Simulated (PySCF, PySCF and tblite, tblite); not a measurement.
# C5H4OSe: a path driven as rotation about a bond, and NMR exchange, part 2 of 2

PySCF and tblite. Atoms count from 0.

### 7 Shieldings, saddle of leg 1: PBE/pcSseg-1 in cyclohexane

What the job is given:

```
{"job": {"kind": "nmr", "xc": "PBE", "basis": "pcSseg-1", "solvent": "cyclohexane", "pop": false}, "charge": 0, "multiplicity": 1}
O     -2.430589    -0.962417    -0.821232
C     -1.786636    -0.536187     0.093360
C     -0.421200     0.036088    -0.005663
C      0.743710    -0.775249     0.080174
C      1.910608    -0.090059    -0.019077
Se     1.646124     1.727197    -0.243750
C     -0.168442     1.361918    -0.174670
H     -2.182878    -0.551008     1.132210
H      0.691431    -1.842877     0.208740
H      2.899569    -0.509640     0.018854
H     -0.901696     2.142234    -0.268946
```

The program printed:

```text
coarse grid: 48304 points
cycle   1  E = -2668.5392782117  dE =  2.010e-01  |g| = 1.229e+00  |ddm| = 3.632e+00
cycle   2  E = -2667.5440107607  dE =  9.953e-01  |g| = 2.367e+00  |ddm| = 3.483e+00
cycle   3  E = -2668.6448981294  dE = -1.101e+00  |g| = 6.464e-01  |ddm| = 3.225e+00
cycle   4  E = -2668.7094714325  dE = -6.457e-02  |g| = 2.562e-01  |ddm| = 6.135e-01
cycle   5  E = -2668.7199100069  dE = -1.044e-02  |g| = 1.406e-01  |ddm| = 4.323e-01
cycle   6  E = -2668.7257816364  dE = -5.872e-03  |g| = 4.786e-02  |ddm| = 1.928e-01
cycle   7  E = -2668.7263579035  dE = -5.763e-04  |g| = 9.411e-03  |ddm| = 4.330e-02
cycle   8  E = -2668.7263765233  dE = -1.862e-05  |g| = 4.167e-03  |ddm| = 1.156e-02
cycle   9  E = -2668.7263812023  dE = -4.679e-06  |g| = 1.191e-03  |ddm| = 4.861e-03
final grid: 101816 points
cycle  10  E = -2668.7264259192  dE =  2.201e-06  |g| = 3.204e-03  |ddm| = 4.007e-03
cycle  11  E = -2668.7264072523  dE =  1.867e-05  |g| = 9.166e-03  |ddm| = 1.052e-02
cycle  12  E = -2668.7264284836  dE = -2.123e-05  |g| = 3.347e-04  |ddm| = 7.908e-03
cycle  13  E = -2668.7264285110  dE = -2.739e-08  |g| = 8.923e-05  |ddm| = 3.890e-04
cycle  14  E = -2668.7264285125  dE = -1.463e-09  |g| = 3.287e-05  |ddm| = 1.023e-04
cycle  15  E = -2668.7264285127  dE = -2.233e-10  |g| = 5.851e-06  |ddm| = 2.951e-05
converged SCF energy = -2668.7264285127

GIAO shielding tensors (ppm)
atom      isotropic    diamagn.    paramagn.     s11        s22        s33       span
  0 O     -391.241     397.533    -788.774  -1076.414   -446.512    349.203   1425.616
  1 C      -24.098     244.093    -268.192   -108.183    -50.940     86.828    195.011
  2 C       31.696     263.384    -231.688    -34.040     15.363    113.764    147.803
  3 C       54.435     248.297    -193.862    -22.590     44.295    141.599    164.188
  4 C       42.761     255.600    -212.840    -45.319     37.240    136.361    181.680
  5 Se    1096.552    2997.001   -1900.448    799.480   1206.103   1284.074    484.594
  6 C       50.473     250.965    -200.492    -32.997     42.576    141.839    174.836
  7 H       20.130      26.388      -6.258     16.285     19.587     24.517      8.232
  8 H       24.512      31.069      -6.557     21.816     24.209     27.511      5.695
  9 H       23.916      30.251      -6.335     21.135     22.630     27.985      6.851
 10 H       24.240      31.099      -6.859     21.624     23.076     28.022      6.398
```

It took 22 s on 1 thread of Intel Xeon at 2.80GHz, shared host; peak memory 0.7 GiB.

This run: HOMO -6.03 eV, LUMO -2.28 eV; dipole 2.78 D.

Orbitals, density, ELF and potential are computed afterwards from the orbital file.

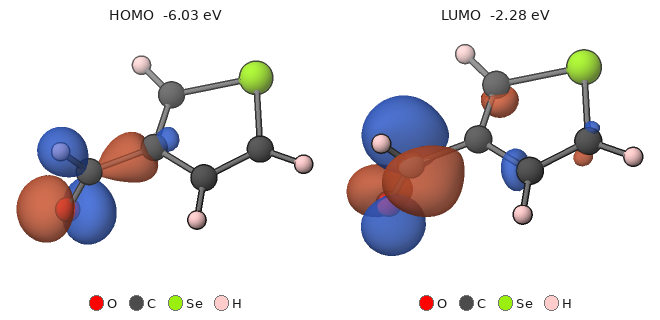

PBE/pcSseg-1 orbitals near the gap, drawn at the value that encloses 70 % of each; the two colours are the two signs.

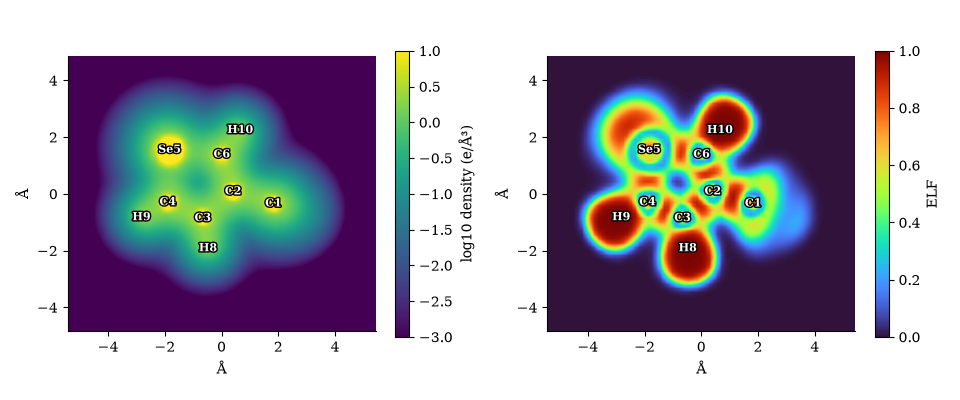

Density (left) and ELF (right) in a plane through or near 9 of the atoms.

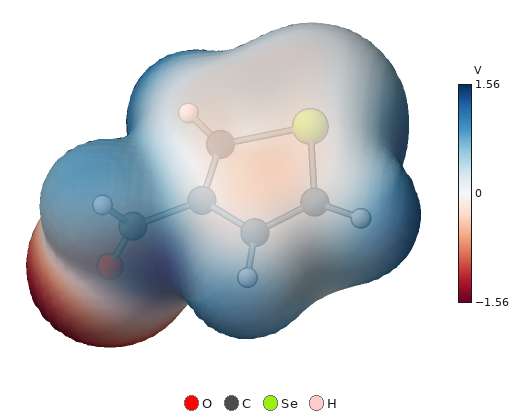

The potential that a unit positive charge feels on the 0.002 e/bohr³ surface, from -1.56 V near O0 to 1.29 V near H9.

### 8 Shieldings, end: PBE/pcSseg-1 in cyclohexane

What the job is given:

```
{"job": {"kind": "nmr", "xc": "PBE", "basis": "pcSseg-1", "solvent": "cyclohexane", "pop": false}, "charge": 0, "multiplicity": 1}
O     -2.046752    -1.699465     0.020240
C     -1.770139    -0.526829     0.063020
C     -0.420914     0.022741     0.017549
C      0.746604    -0.791066    -0.083383
C      1.910359    -0.104281    -0.111655
Se     1.643782     1.734659    -0.008590
C     -0.154978     1.368057     0.068002
H     -2.560829     0.246372     0.143808
H      0.676152    -1.863807    -0.131775
H      2.901438    -0.514393    -0.184175
H     -0.887591     2.152285     0.143654
```

The program printed:

```text
coarse grid: 48304 points
cycle   1  E = -2668.5462254954  dE =  2.012e-01  |g| = 1.246e+00  |ddm| = 3.655e+00
cycle   2  E = -2665.3331926581  dE =  3.213e+00  |g| = 3.016e+00  |ddm| = 6.573e+00
cycle   3  E = -2668.1994519190  dE = -2.866e+00  |g| = 1.373e+00  |ddm| = 6.703e+00
cycle   4  E = -2668.6866697476  dE = -4.872e-01  |g| = 4.624e-01  |ddm| = 1.211e+00
cycle   5  E = -2668.7108358385  dE = -2.417e-02  |g| = 3.444e-01  |ddm| = 5.604e-01
cycle   6  E = -2668.7412916302  dE = -3.046e-02  |g| = 9.936e-02  |ddm| = 3.315e-01
cycle   7  E = -2668.7422330366  dE = -9.414e-04  |g| = 7.177e-02  |ddm| = 1.646e-01
cycle   8  E = -2668.7436422171  dE = -1.409e-03  |g| = 2.291e-02  |ddm| = 8.317e-02
cycle   9  E = -2668.7437612310  dE = -1.190e-04  |g| = 8.061e-03  |ddm| = 2.220e-02
cycle  10  E = -2668.7437725445  dE = -1.131e-05  |g| = 3.910e-03  |ddm| = 9.228e-03
cycle  11  E = -2668.7437773374  dE = -4.793e-06  |g| = 9.116e-04  |ddm| = 5.343e-03
final grid: 101816 points
cycle  12  E = -2668.7437805308  dE =  7.854e-07  |g| = 2.046e-03  |ddm| = 3.319e-03
cycle  13  E = -2668.7437737046  dE =  6.826e-06  |g| = 5.689e-03  |ddm| = 7.337e-03
cycle  14  E = -2668.7437814326  dE = -7.728e-06  |g| = 5.445e-04  |ddm| = 5.682e-03
cycle  15  E = -2668.7437814885  dE = -5.584e-08  |g| = 1.487e-04  |ddm| = 7.092e-04
cycle  16  E = -2668.7437814946  dE = -6.136e-09  |g| = 2.206e-05  |ddm| = 1.689e-04
cycle  17  E = -2668.7437814947  dE = -1.146e-10  |g| = 3.202e-06  |ddm| = 2.255e-05
converged SCF energy = -2668.7437814947

GIAO shielding tensors (ppm)
atom      isotropic    diamagn.    paramagn.     s11        s22        s33       span
  0 O     -288.736     400.201    -688.936   -862.046   -349.761    345.600   1207.646
  1 C       -2.721     241.709    -244.431    -82.721     -8.554     83.111    165.832
  2 C       31.915     260.952    -229.037    -24.294      7.406    112.633    136.928
  3 C       50.931     248.190    -197.259    -34.157     35.897    151.053    185.210
  4 C       42.316     255.784    -213.468    -42.693     38.608    131.032    173.724
  5 Se    1057.046    2996.817   -1939.771    796.251   1132.131   1242.756    446.505
  6 C       27.892     252.585    -224.693    -64.810      6.745    141.741    206.551
  7 H       21.418      27.332      -5.914     18.030     21.561     24.664      6.634
  8 H       23.654      31.701      -8.047     20.035     23.428     27.500      7.465
  9 H       23.936      30.327      -6.392     20.779     23.050     27.978      7.198
 10 H       23.354      31.601      -8.247     21.323     21.602     27.138      5.816
```

Run time: 16 s. Hardware: 1 thread of Intel Xeon at 2.80GHz, shared host; peak memory 0.69 GiB.

In short: HOMO -5.86 eV, LUMO -2.58 eV; dipole 3.77 D.

### 9 The path in numbers

What the job is given:

```
{"job": {"smiles": "O=Cc1cc[se]c1", "charge": 0, "mult": 1, "motion": "rotation", "what": "aryl carbonyl or vinyl", "atoms": [2, 1], "drives": [{"terms": [["t", [3, 2, 1, 0], 0.25], ["t", [3, 2, 1, 7], 0.25], ["t", [6, 2, 1, 0], 0.25], ["t", [6, 2, 1, 7], 0.25]], "by": 180, "n": 12}], "study": "path", "level": {"kind": "nmr", "xc": "PBE", "basis": "pcSseg-1", "solvent": "cyclohexane"}, "fields": [60, 360, 400], "first": 5, "seed": 967, "kind": "path"}, "charge": 0, "multiplicity": 1}
O     -2.794762     0.080530    -0.120542
C     -1.774297    -0.524314     0.096718
C     -0.425332     0.015507    -0.021186
C      0.750997    -0.743981     0.246467
C      1.908890    -0.063788     0.080311
Se     1.620615     1.693380    -0.457694
C     -0.172439     1.310316    -0.402425
H     -1.797179    -1.585374     0.416924
H      0.711005    -1.774920     0.555057
H      2.904691    -0.441732     0.226847
H     -0.926765     2.037048    -0.646442
```

The program printed:

```text
stationary points (kcal/mol above the start)
  n  kind          group   xTB      DFT    lowest mode
  0  minimum      Cs       0.00     0.00     113.1
  1  saddle       C1       6.54    10.02    -153.3
  2  minimum      Cs       0.28    -0.92      97.7

GFN2-xTB energies: T/K, barrier G, reaction G (kcal/mol), k forward, k back (1/s)
 150.00     6.18     0.28   6.23e+03    1.6e+04
 200.00     6.25     0.29   1.25e+06   2.61e+06
 250.00     6.33     0.31   3.07e+07   5.67e+07
 298.15     6.42     0.32   2.45e+08   4.19e+08
 350.00     6.53     0.33   1.22e+09   1.97e+09
 400.00     6.65     0.35    3.9e+09   6.03e+09
 500.00     6.91     0.38      2e+10   2.92e+10

PBE/pcSseg-1 + D3(BJ), IEF-PCM cyclohexane energies: T/K, barrier G, reaction G (kcal/mol), k forward, k back (1/s)
 150.00     9.66    -0.91     0.0524    0.00245
 200.00     9.73    -0.90        195       20.2
 250.00     9.81    -0.89   2.76e+04   4.62e+03
 298.15     9.90    -0.88   6.86e+05   1.56e+05
 350.00    10.01    -0.86   8.17e+06   2.37e+06
 400.00    10.13    -0.85   4.88e+07   1.68e+07
 500.00    10.39    -0.82      6e+08   2.63e+08
```

Barriers by level (kcal/mol; entropies in cal/(mol K)). Zero-point and thermal terms come from xTB in every row. ΔG‡ leaves symmetry out; the rate counts equivalent paths (a factor of 2); effective ΔG‡, where given, is the barrier that would give that rate by Eyring's equation alone:

| level | ΔE‡ | with zero-point | ΔH‡ | ΔS‡ | ΔG‡ (298 K) | ΔE of reaction | k at 298 K (1/s) | effective ΔG‡ |
| --- | --- | --- | --- | --- | --- | --- | --- | --- |
| GFN2-xTB | 6.54 | 6.09 | 5.76 | -2.2 | 6.42 | 0.28 | 2.4e+08 | 6.01 |
| PBE/pcSseg-1 + D3(BJ), IEF-PCM cyclohexane | 10.02 | 9.57 | 9.24 | -2.2 | 9.90 | -0.92 | 6.9e+05 | 9.49 |

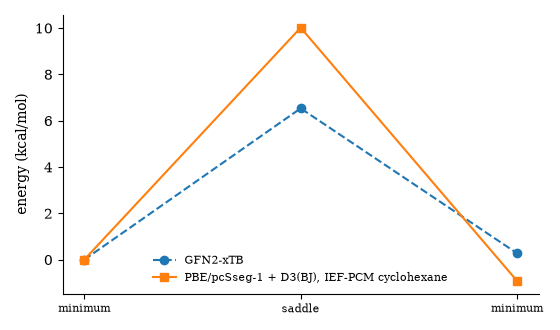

The xTB stationary points, at both levels.

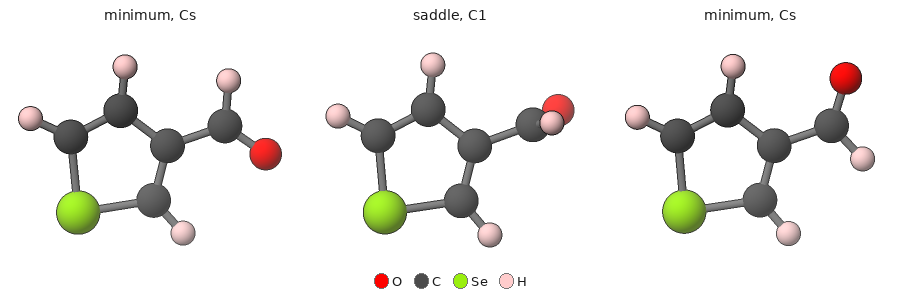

The stationary points in order.

Sites that the driver pairs across this motion, and where their lines would merge (no couplings; faster rotations or exchange between molecules can average them sooner):

| nucleus | sites: shielding (ppm) | proton frequency (MHz) | spread (Hz) | coalescence (K) | lines at 298 K |
| --- | --- | --- | --- | --- | --- |
| $^{13}$C | C6: 34.9; C6 (end): 27.9 | 400 | 705 | 218 | – |
| $^{13}$C | C3: 47.1; C3 (end): 50.9 | 400 | 390 | 212 | – |
| $^{13}$C | C2: 34.5; C2 (end): 31.9 | 400 | 255 | 209 | – |
| $^{1}$H | H10: 22.88; H10 (end): 23.36 | 400 | 192 | 206 | – |
| $^{1}$H | H8: 23.99; H8 (end): 23.65 | 400 | 134 | 203 | – |
| $^{13}$C | C1: -2.1; C1 (end): -2.7 | 400 | 58 | 196 | – |
| $^{1}$H | H7: 21.28; H7 (end): 21.42 | 400 | 56 | 196 | – |
| $^{17}$O | O0: -289.6; O0 (end): -288.7 | 400 | 44 | 194 | – |

Rows that set an atom against itself at the end compare its shielding in the two forms.

Lines of quadrupolar nuclei are broad, so their coalescence could hardly be seen.

### 10 What came out

This closing draws on all 2 parts.

```
                                            quantity                              value
barrier (PBE/pcSseg-1 + D3(BJ), IEF-PCM cyclohexane)  ΔE‡ 10.0, ΔG‡(298 K) 9.9 kcal/mol
                                  barrier (GFN2-xTB)                   ΔE‡ 6.5 kcal/mol
                                       rate at 298 K                        6.9e+05 s⁻¹
                                     end of the path       -0.9 kcal/mol from the start
```

In words: The barrier is 10.0 kcal/mol at the DFT level (xTB: 6.5); with thermal terms and the count of paths the DFT value gives a rate of 6.9e+05 s⁻¹ at 298 K. An error of 1.4 kcal/mol changes that rate tenfold.
